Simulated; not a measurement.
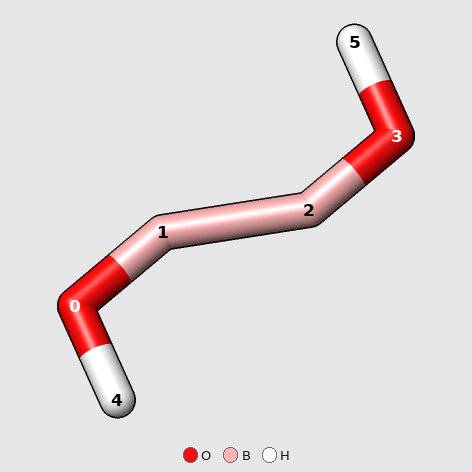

Starting geometry of the run. Atoms are numbered from 0, in the order of the input.

The calculation was set up as follows.

```yaml
crystal:
  periodic: [false, false, false]
  atoms:
    - {symbol: O, position_ang: [-0.126064, -0.698029, -1.532774]}
    - {symbol: B, position_ang: [-0.262231, -0.334970, -0.531693]}
    - {symbol: B, position_ang: [0.262311, 0.334823, 0.531762]}
    - {symbol: O, position_ang: [0.126048, 0.698055, 1.532767]}
    - {symbol: H, position_ang: [0.782766, -0.439364, -1.834925]}
    - {symbol: H, position_ang: [-0.782830, 0.439486, 1.834864]}
basis:
  gaussian: {orbitals: def2-SVP}
hamiltonian: {xc: pbe, dispersion: d4}
relax: {f_tol: 0.03, max_steps: 250}
```

Command:

```sh
dft run in.yaml --threads 2 --pin off --events-out ev --progress --plain --max-ram 4352MiB
```

Output (its end):

```
mean field -5467.50483152 eV, -200.9270965506 hartree, gradient 1.7e-5 eV, S^2 0.000000; 1 other end points of the search recorded, 0 dependent functions left out
the calculation of the forces begins
reference -5467.50486346 eV, -200.9270977241 hartree; 14, 14 occupied and 52, 52 virtual orbitals, 710 factors
Total energy: -5467.58635244 eV, -200.9300923890 hartree
Atom 0 at    -0.041484    -0.814889    -1.896080 Å, force     0.007982     0.011724     0.020429 eV/Å
Atom 1 at    -0.252064    -0.380418    -0.650616 Å, force    -0.018064    -0.017100    -0.022392 eV/Å
Atom 2 at     0.251974     0.380619     0.650530 Å, force     0.018082     0.017074     0.022403 eV/Å
Atom 3 at     0.041457     0.814955     1.896051 Å, force    -0.007830    -0.012098    -0.020268 eV/Å
Atom 4 at     0.841303    -0.591783    -2.255814 Å, force    -0.001119    -0.003088    -0.006860 eV/Å
Atom 5 at    -0.841187     0.591517     2.255931 Å, force     0.000950     0.003488     0.006689 eV/Å
Dipole moment:     0.000054    -0.000123     0.000055 e Å
```

Time and hardware: the run behind this (6 atoms in its input) took 5.5 s on 2 threads of Arm Neoverse V1. The host was shared, and the program was a development build.
